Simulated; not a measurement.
# CH3FN2Si (SMILES N[Si]1(F)C=N1): what the fields show

The calculation's input:

```
crystal:
  periodic: [false, false, false]
  atoms:
    - {symbol: N, position_ang: [1.129717, 0.718067, 0.647269]}
    - {symbol: Si, position_ang: [-0.202512, 0.277147, -0.271873]}
    - {symbol: F, position_ang: [-0.795948, 1.630986, -0.843758]}
    - {symbol: C, position_ang: [-1.118513, -1.207651, -0.224594]}
    - {symbol: N, position_ang: [-0.289118, -1.165220, -1.233259]}
    - {symbol: H, position_ang: [1.728134, 0.054434, 1.105215]}
    - {symbol: H, position_ang: [1.427005, 1.672694, 0.743264]}
    - {symbol: H, position_ang: [-1.786567, -2.037556, 0.021936]}
basis:
  gaussian: {orbitals: def2-TZVPP}
hamiltonian: {xc: pbe0, dispersion: d4}
output: {orbitals: {seedname: orbitals}}
```

Command:

```sh
dft run in.yaml --threads 2 --pin off --events-out ev --progress --plain --max-ram 4352MiB
```

Geometry: PBE0-D4/def2-TZVP.

All numbers below come from an electronic-structure code, RKS PBE0-D4/def2-TZVPP.

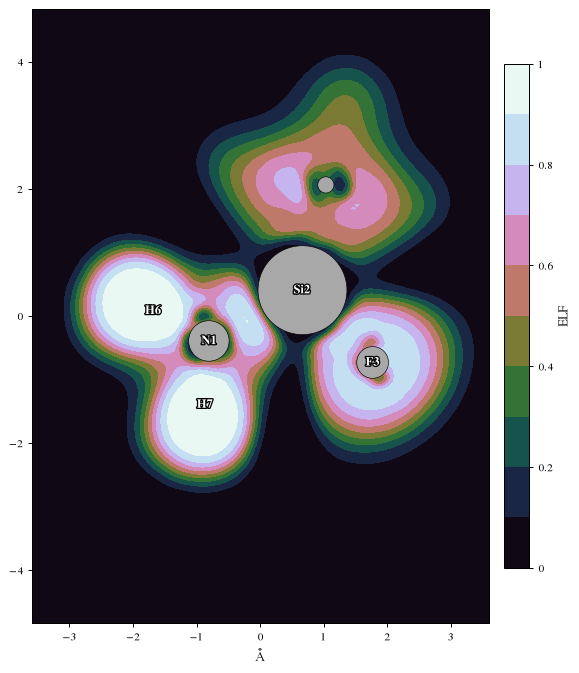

Figure 1. ELF on the plane of atoms H6, N1 and H7. Grey discs cover the atomic cores.

Describe what can be read from this map.

- Atoms in the plane: N, Si, F and H.
- Si–F (1.58 Å): the ELF peaks at about 0.85 in the valence shell of F, 0.6 Å from its nucleus, and is about 0.50 at the midpoint.
- Si–N (1.68 Å): the ELF peaks at about 0.90 between the atoms, as expected for a polar covalent bond.
- N–H (1.00 Å): the ELF climbs to about 1 towards the hydrogen, as it does in any bond to H; a covalent bond by its length.
- The ELF also peaks beside F3, away from the bonds: lone-pair regions.

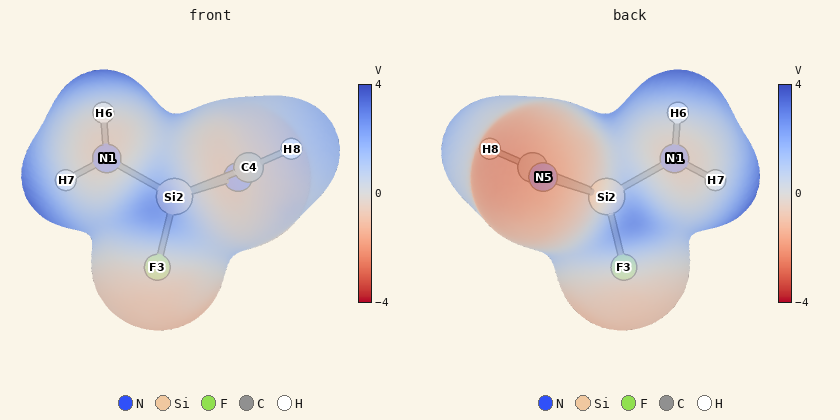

Figure 2. The electrostatic potential painted on the density surface at 0.004 e/bohr³, seen from the front and from behind; red is negative and blue positive.

Where is the surface potential most negative and most positive?

The most negative region (about −2.1 V, or −48 kcal/mol for a unit charge) lies over N5, the most positive (about +3.1 V, or +71 kcal/mol for a unit charge) over H6 and H7. N5 is a likely acceptor of a hydrogen bond.

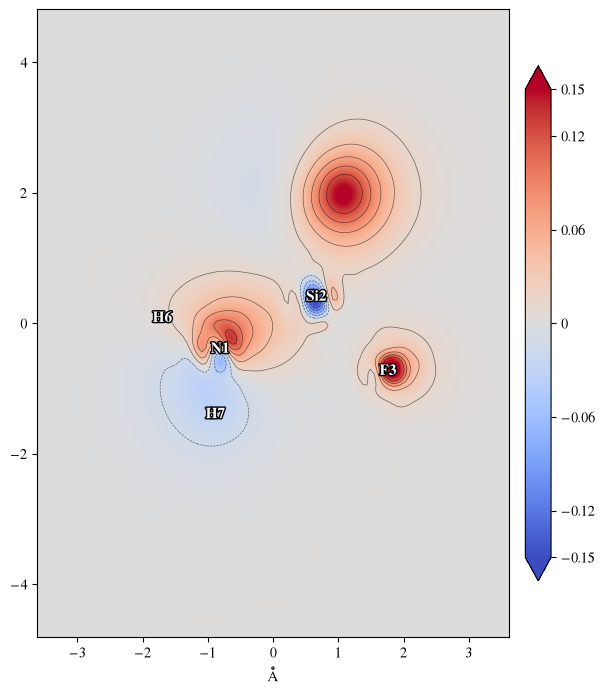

Figure 3. The HOMO−1 on the plane of atoms Si2, N1 and H6 (values in Å⁻³ᐟ²; the overall sign is arbitrary).

Describe this orbital and give its energy.

By Hirshfeld shares it lies mainly on N1 (about 65 %) and Si2 (about 15 %). Its energy is −8.84 eV.

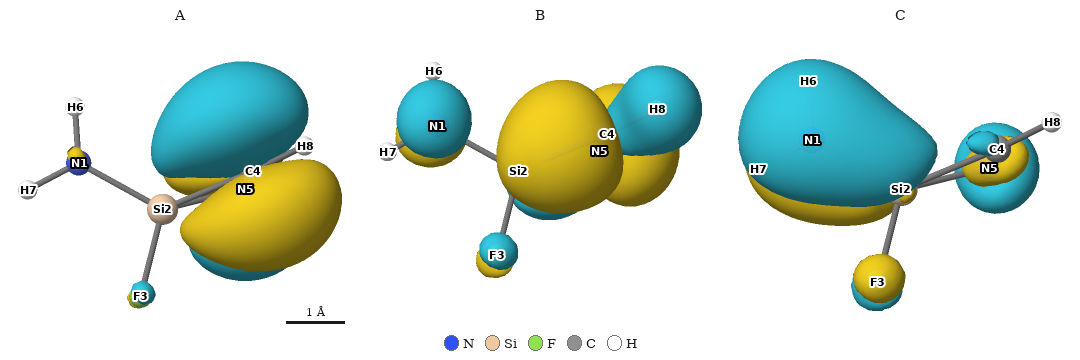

Figure 4. Three frontier orbitals at ±0.1 Å⁻³ᐟ² (yellow and cyan are the two phases), in no order.

Which picture is the HOMO−1, the HOMO and the LUMO?

C is the HOMO−1 (−8.84 eV). It lies mainly on N1 (about 65 %) and Si2 (about 15 %). B is the HOMO (−6.40 eV). Its weight (Hirshfeld) is mainly on N5 (about 45 %), C4 (about 25 %), Si2 (about 20 %) and N1 (about 10 %). A is the LUMO (−0.82 eV). By Hirshfeld shares it lies mainly on C4 (about 40 %) and N5 (about 40 %); π-antibonding (π*) across C4–N5.

What is the HOMO–LUMO gap?

5.58 eV between the orbital energies.

Run time: the PBE0-D4/def2-TZVPP single point behind this (8 atoms in its input) needed 2.8 s (wall time) on 2 threads of Arm Neoverse V2. The host was shared with other jobs. The program was a development build.
